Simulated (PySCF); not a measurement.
C5H9Cl3OSi

Input

```
{"job": {"kind": "nmr", "xc": "PBE0", "basis": "pcSseg-1"}, "charge": 0, "multiplicity": 1}
C     -1.239199    -0.931872     0.766127
C     -1.011292     0.140634    -0.300928
C      0.390598     0.748045    -0.102499
O      0.588085     1.648327     0.673416
C      1.480687     0.103266    -0.873280
Si     2.602941    -0.906655     0.319197
C     -2.083555     1.222974    -0.248250
Cl    -2.261306     1.948603     1.350196
Cl    -1.688535     2.506915    -1.422413
Cl    -3.660246     0.531520    -0.722526
H     -0.539178    -1.749419     0.618815
H     -1.088918    -0.514355     1.758256
H     -2.252420    -1.320097     0.696132
H     -1.075735    -0.313079    -1.294356
H      2.112150     0.887028    -1.289186
H      1.109063    -0.516625    -1.684424
H      1.898310    -2.138669     0.685477
H      2.895236    -0.099430     1.495274
H      3.813512    -1.237863    -0.432491
```

Launched as:

```sh
OMP_NUM_THREADS=1 python probes_run.py task.json out
```

Geometry: GFN2-xTB.

Method: PBE0/pcSseg-1, SCF density, gas phase, non-relativistic in PySCF.

> What can the converged electron density and electron localisation function tell about the bonding?

C–O (1.20 Å): the density is about 3.3 e/Å³ at the midpoint; the ELF peaks at about 0.85 between the atoms: a multiple bond.
C–C (1.48 Å): the density is about 1.8 e/Å³ at the midpoint; the ELF peaks at about 0.95 between the atoms; a covalent bond.
C–C (1.54 Å): ρ at the midpoint is about 1.6 e/Å³; the ELF peaks at about 0.95 between the atoms (a shared electron pair).

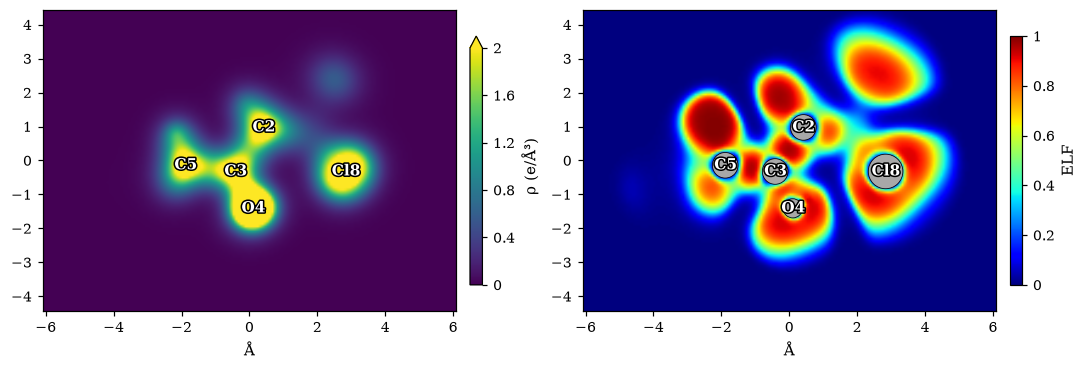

Computed electron density and electron localisation function on the plane of atoms C2, C3 and C5, in this order. Grey discs cover the atomic cores in the ELF map. 

The PBE0/pcSseg-1 NMR shielding run behind this (19 atoms in its input) took 3.6 min of wall time on one thread of Intel Xeon at 2.5 GHz, with a peak memory of 1.1 GiB. The host was shared with other jobs.
